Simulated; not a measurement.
## Geometry relaxation of TiN$_{2}$H$_{5}$BrCl$_{2}$ (part 1 of 2)

TiN$_{2}$H$_{5}$BrCl$_{2}$, computed with RHF/def2-SVP.

The input holds or restrains some coordinates. It belongs to a series of runs on one base structure; here: pulled along the bonds that form and break, towards end B. Figures and captions count atoms from 1; the log counts them from 0 in places.

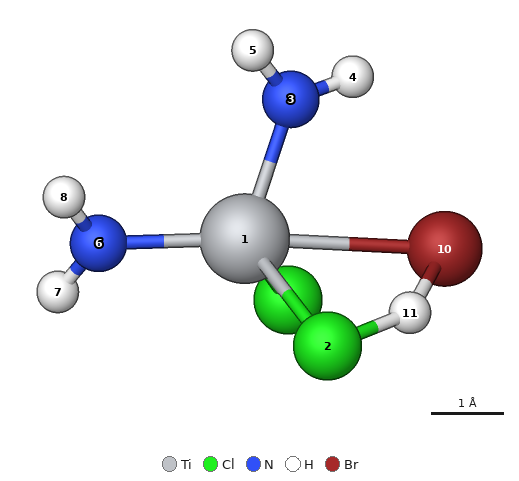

Fig. 1: The starting structure (ball-and-stick view, seen on its broad side; atoms are numbered from 1 in the order of the input). Sticks mark near contacts. Bond lengths as drawn: Br–H 1.79 Å, Br–Ti 2.85 Å, Cl–H 1.60 Å, Cl–Ti 2.37 to 2.72 Å, H–N 1.06 Å and N–Ti 2.06 Å.

## The input
```yaml
crystal:
  periodic: [false, false, false]
  atoms:
    - { symbol: Ti, position_ang: [0.0, 0.0, 0.0] }
    - { symbol: Cl, position_ang: [0.0, 0.0, 2.72] }
    - { symbol: "N", position_ang: [1.9426, 0.0, -0.686] }
    - { symbol: H, position_ang: [2.4408, -0.918, -0.8667] }
    - { symbol: H, position_ang: [2.4438, 0.918, -0.8582] }
    - { symbol: "N", position_ang: [-0.9703, 1.681, -0.686] }
    - { symbol: H, position_ang: [-1.9904, 1.6258, -0.9687] }
    - { symbol: H, position_ang: [-0.4498, 2.6017, -0.7565] }
    - { symbol: Cl, position_ang: [-1.1163, -1.9339, -0.7892] }
    - { symbol: Br, position_ang: [1.0605, -2.488, 0.8987] }
    - { symbol: H, position_ang: [0.5968, -1.4002, 2.2375] }
basis:
  gaussian: { orbitals: def2-SVP }
hamiltonian:
  xc: hf
relax:
  f_tol: 0.15
  max_steps: 25
  restrain:
    - { distance: [0, 9], at: 2.55, k: 30.0 }
    - { distance: [10, 1], at: 1.37, k: 30.0 }
    - { distance: [0, 1], at: 3.57, k: 30.0 }
    - { distance: [10, 9], at: 2.75, k: 30.0 }
```

Hardware: 4 threads of Arm Neoverse V1, 24 GiB of memory available, shared host.

Launched with:
```bash
dft run input.yaml --threads 4 --pin off --max-ram 5120MiB --backend cpu --events-out ev --progress --plain --runs-dir out
```

## What the program printed
```
The last accepted step is kept in [file] (removed where the run ends without a failure and the disk answers)
Engine: dft, aarch64-unknown-linux-gnu
Functional definition: HF
  exchange = exact_x
  correlation = 0
1667 factors; integrals over basis functions are off by at most 2.7e-4 eV
mean field evaluation 1: about -121101.6235 eV, gradient 6.2e1 eV
mean field evaluation 2: about -121101.7527 eV, gradient 6.2e1 eV
mean field evaluation 4: about -121112.2502 eV, gradient 2.6e1 eV
mean field evaluation 8: about -121113.8084 eV, gradient 6.7e-1 eV
mean field evaluation 16: about -121100.9685 eV, gradient 4.3e1 eV
mean field evaluation 32: about -121113.8144 eV, gradient 1.9e-1 eV
mean field -121113.81544293 eV, -4450.8506236350 hartree, gradient 3.6e-5 eV, S^2 0.000000; 0 other end points of the search recorded, 0 dependent functions left out
the calculation of the forces begins
reference -121113.81544293 eV, -4450.8506236350 hartree; 55, 55 occupied and 97, 97 virtual orbitals, 1667 factors
relax step   1: F+E_penalty+E_count = -121113.81544293 eV  Δ(F+E_penalty+E_count) = +0.000e0 eV  max|allowed force component| = 2.769e0 eV/Å  E_restraint = 26.89054752 eV  max|allowed force component, restraints' pulls added| = 2.522e1 eV/Å  Δτ_max = 0.0000 Å  (71 SCF iters, accepted)
  distance Ti 0 - Br 9 = 2.8500 Å
  distance H 10 - Cl 1 = 1.5967 Å
  distance Ti 0 - Cl 1 = 2.7200 Å
  distance H 10 - Br 9 = 1.7863 Å
these checks for a lower state are left out or cut short: starts, cluster_reference, orbital_swaps, neighbouring_geometries, increment
1667 factors; integrals over basis functions are off by at most 5.4e-4 eV
mean field -121114.35125401 eV, -4450.8703143291 hartree, gradient 1.5e-5 eV, S^2 0.000000; 0 other end points of the search recorded, 0 dependent functions left out
[... from here on the field's lines of each further geometry are left out, up to the last ...]
relax step   2: F+E_penalty+E_count = -121114.35125401 eV  Δ(F+E_penalty+E_count) = -5.358e-1 eV  max|allowed force component| = 2.240e0 eV/Å  E_restraint = 11.10586944 eV  max|allowed force component, restraints' pulls added| = 1.593e1 eV/Å  Δτ_max = 0.2000 Å  (59 SCF iters, accepted)
relax step   3: F+E_penalty+E_count = -121114.92260170 eV  Δ(F+E_penalty+E_count) = -5.713e-1 eV  max|allowed force component| = 2.082e0 eV/Å  E_restraint = 3.13071400 eV  max|allowed force component, restraints' pulls added| = 7.980e0 eV/Å  Δτ_max = 0.1948 Å  (48 SCF iters, accepted)
relax step   4: F+E_penalty+E_count = -121115.75453751 eV  Δ(F+E_penalty+E_count) = -8.319e-1 eV  max|allowed force component| = 1.689e0 eV/Å  E_restraint = 0.28696583 eV  max|allowed force component, restraints' pulls added| = 2.141e0 eV/Å  Δτ_max = 0.1932 Å  (44 SCF iters, accepted)
relax step   5: F+E_penalty+E_count = -121116.43244724 eV  Δ(F+E_penalty+E_count) = -6.779e-1 eV  max|allowed force component| = 1.592e0 eV/Å  E_restraint = 0.03694791 eV  max|allowed force component, restraints' pulls added| = 9.970e-1 eV/Å  Δτ_max = 0.1949 Å  (44 SCF iters, accepted)
relax step   6: F+E_penalty+E_count = -121116.97078398 eV  Δ(F+E_penalty+E_count) = -5.383e-1 eV  max|allowed force component| = 1.173e0 eV/Å  E_restraint = 0.04389589 eV  max|allowed force component, restraints' pulls added| = 7.684e-1 eV/Å  Δτ_max = 0.1950 Å  (42 SCF iters, accepted)
relax step   7: F+E_penalty+E_count = -121117.27292634 eV  Δ(F+E_penalty+E_count) = -3.021e-1 eV  max|allowed force component| = 1.448e0 eV/Å  E_restraint = 0.02815271 eV  max|allowed force component, restraints' pulls added| = 8.734e-1 eV/Å  Δτ_max = 0.1950 Å  (42 SCF iters, accepted)
relax step   8: F+E_penalty+E_count = -121117.50061161 eV  Δ(F+E_penalty+E_count) = -2.277e-1 eV  max|allowed force component| = 1.601e0 eV/Å  E_restraint = 0.02164955 eV  max|allowed force component, restraints' pulls added| = 6.948e-1 eV/Å  Δτ_max = 0.1949 Å  (40 SCF iters, accepted)
relax step   9: F+E_penalty+E_count = -121117.67865406 eV  Δ(F+E_penalty+E_count) = -1.780e-1 eV  max|allowed force component| = 1.552e0 eV/Å  E_restraint = 0.02658225 eV  max|allowed force component, restraints' pulls added| = 4.658e-1 eV/Å  Δτ_max = 0.1949 Å  (41 SCF iters, accepted)
relax step  10: F+E_penalty+E_count = -121117.79790781 eV  Δ(F+E_penalty+E_count) = -1.193e-1 eV  max|allowed force component| = 1.467e0 eV/Å  E_restraint = 0.03468516 eV  max|allowed force component, restraints' pulls added| = 4.797e-1 eV/Å  Δτ_max = 0.1950 Å  (41 SCF iters, accepted)
relax step  11: F+E_penalty+E_count = -121117.86432704 eV  Δ(F+E_penalty+E_count) = -6.642e-2 eV  max|allowed force component| = 1.478e0 eV/Å  E_restraint = 0.03774202 eV  max|allowed force component, restraints' pulls added| = 3.734e-1 eV/Å  Δτ_max = 0.1998 Å  (40 SCF iters, accepted)
relax step  12: F+E_penalty+E_count = -121117.90730508 eV  Δ(F+E_penalty+E_count) = -4.298e-2 eV  max|allowed force component| = 1.548e0 eV/Å  E_restraint = 0.03867600 eV  max|allowed force component, restraints' pulls added| = 6.456e-1 eV/Å  Δτ_max = 0.1946 Å  (39 SCF iters, accepted)
relax step  13: F+E_penalty+E_count = -121117.93751766 eV  Δ(F+E_penalty+E_count) = -3.021e-2 eV  max|allowed force component| = 1.795e0 eV/Å  E_restraint = 0.02893507 eV  max|allowed force component, restraints' pulls added| = 8.238e-1 eV/Å  Δτ_max = 0.1988 Å  (40 SCF iters, accepted)
relax step  14: F+E_penalty+E_count = -121118.00181028 eV  Δ(F+E_penalty+E_count) = -6.429e-2 eV  max|allowed force component| = 1.695e0 eV/Å  E_restraint = 0.03221730 eV  max|allowed force component, restraints' pulls added| = 6.246e-1 eV/Å  Δτ_max = 0.1995 Å  (40 SCF iters, accepted)
relax step  15: F+E_penalty+E_count = -121118.04951561 eV  Δ(F+E_penalty+E_count) = -4.771e-2 eV  max|allowed force component| = 1.677e0 eV/Å  E_restraint = 0.03056113 eV  max|allowed force component, restraints' pulls added| = 5.419e-1 eV/Å  Δτ_max = 0.1937 Å  (41 SCF iters, accepted)
relax step  16: F+E_penalty+E_count = -121118.10905561 eV  Δ(F+E_penalty+E_count) = -5.954e-2 eV  max|allowed force component| = 1.565e0 eV/Å  E_restraint = 0.03422572 eV  max|allowed force component, restraints' pulls added| = 3.483e-1 eV/Å  Δτ_max = 0.1997 Å  (39 SCF iters, accepted)
relax step  17: F+E_penalty+E_count = -121118.13325059 eV  Δ(F+E_penalty+E_count) = -2.419e-2 eV  max|allowed force component| = 1.590e0 eV/Å  E_restraint = 0.03181557 eV  max|allowed force component, restraints' pulls added| = 5.545e-1 eV/Å  Δτ_max = 0.1918 Å  (41 SCF iters, accepted)
relax step  18: F+E_penalty+E_count = -121118.16721952 eV  Δ(F+E_penalty+E_count) = -3.397e-2 eV  max|allowed force component| = 1.396e0 eV/Å  E_restraint = 0.04029172 eV  max|allowed force component, restraints' pulls added| = 1.777e-1 eV/Å  Δτ_max = 0.2000 Å  (41 SCF iters, accepted)
relax step  19: F+E_penalty+E_count = -121118.18016783 eV  Δ(F+E_penalty+E_count) = -1.295e-2 eV  max|allowed force component| = 1.374e0 eV/Å  E_restraint = 0.04211197 eV  max|allowed force component, restraints' pulls added| = 7.222e-2 eV/Å  Δτ_max = 0.1999 Å  (40 SCF iters, accepted)
relax step  20: F+E_penalty+E_count = -121118.16577597 eV  Δ(F+E_penalty+E_count) = +1.439e-2 eV  max|allowed force component| = 1.522e0 eV/Å  E_restraint = 0.04134872 eV  max|allowed force component, restraints' pulls added| = 5.881e-1 eV/Å  Δτ_max = 0.1926 Å  (42 SCF iters, rejected (line search))
relax step  21: F+E_penalty+E_count = -121118.17556328 eV  Δ(F+E_penalty+E_count) = +4.605e-3 eV  max|allowed force component| = 1.436e0 eV/Å  E_restraint = 0.03871425 eV  max|allowed force component, restraints' pulls added| = 3.801e-1 eV/Å  Δτ_max = 0.0939 Å  (43 SCF iters, rejected (line search))
the calculation of the forces begins
reference -121118.18041376 eV, -4451.0110333545 hartree; 55, 55 occupied and 97, 97 virtual orbitals, 1669 factors
relax step  22: F+E_penalty+E_count = -121118.18041376 eV  Δ(F+E_penalty+E_count) = -2.459e-4 eV  max|allowed force component| = 1.377e0 eV/Å  E_restraint = 0.04074182 eV  max|allowed force component, restraints' pulls added| = 6.827e-2 eV/Å  Δτ_max = 0.0455 Å  (43 SCF iters, accepted)
  distance Ti 0 - Br 9 = 2.5276 Å
  distance H 10 - Cl 1 = 1.3240 Å
  distance Ti 0 - Cl 1 = 3.5798 Å
  distance H 10 - Br 9 = 2.7482 Å
1669 factors; integrals over basis functions are off by at most 1.2e-3 eV
mean field evaluation 192: about -121118.1351 eV, gradient 2.7e0 eV
```

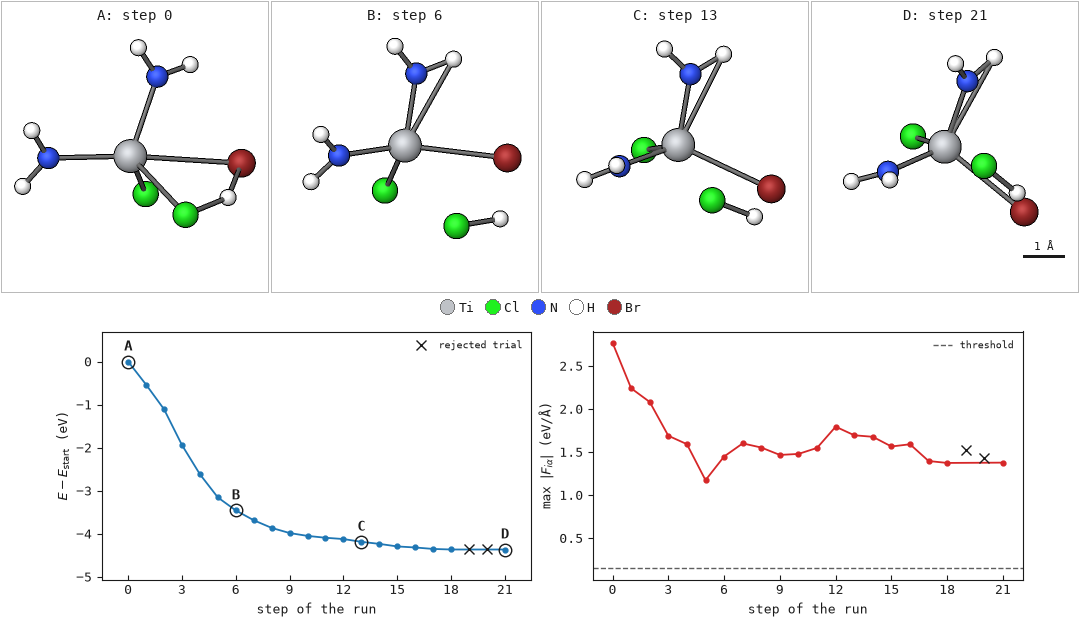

Fig. 2: Frames of the restrained relaxation (ball-and-stick view, seen on its broad side) above the curves, on which the letters mark them (the first geometry is step 0 here and step 1 in the log).

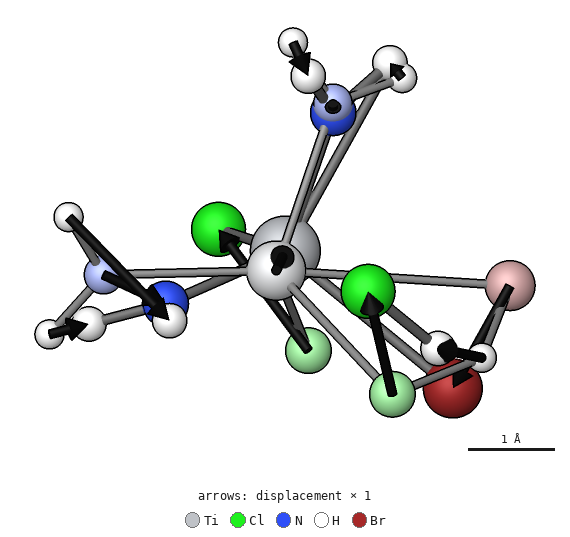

Fig. 3: Start (faint) and end (solid) with the displacements as black arrows, at true length (ball-and-stick view, seen on its broad side). The two geometries are laid on each other by the best rigid fit. The atom that moves furthest after the best rigid fit is Cl9 (1.89 Å). By element the largest moves are Cl 1.89 Å, H 1.69 Å, Br 1.37 Å, N 0.83 Å, Ti 0.81 Å. Among the contacts that change: Br10–H11 1.786 → 2.748 Å, Ti1–Cl2 2.720 → 3.580 Å, Ti1–Br10 2.850 → 2.528 Å, Cl2–H11 1.597 → 1.324 Å. Bonds break: Br10–H11 (1.79 → 2.75 Å), Ti1–Cl2 (2.72 → 3.58 Å). Among the angles that change: N6–Ti1–Br10 173.4° → 113.4°, Cl9–Ti1–Br10 64.4° → 108.0°, N3–Ti1–Br10 75.8° → 109.7°. Over 21 geometry steps the energy falls by 4.365 eV. Largest force component: 2.8 eV/Å at the start, 1.4 eV/Å at the end. The line search rejected the trial steps at points 19, 20 (counted from 0) and went back. (Atoms are counted from 1 in the order of the input.)

Timing: the run behind this (11 atoms in its input) took 66 s of wall time on 4 threads of Arm Neoverse V1. The machine was shared with other jobs. The program was a development build.
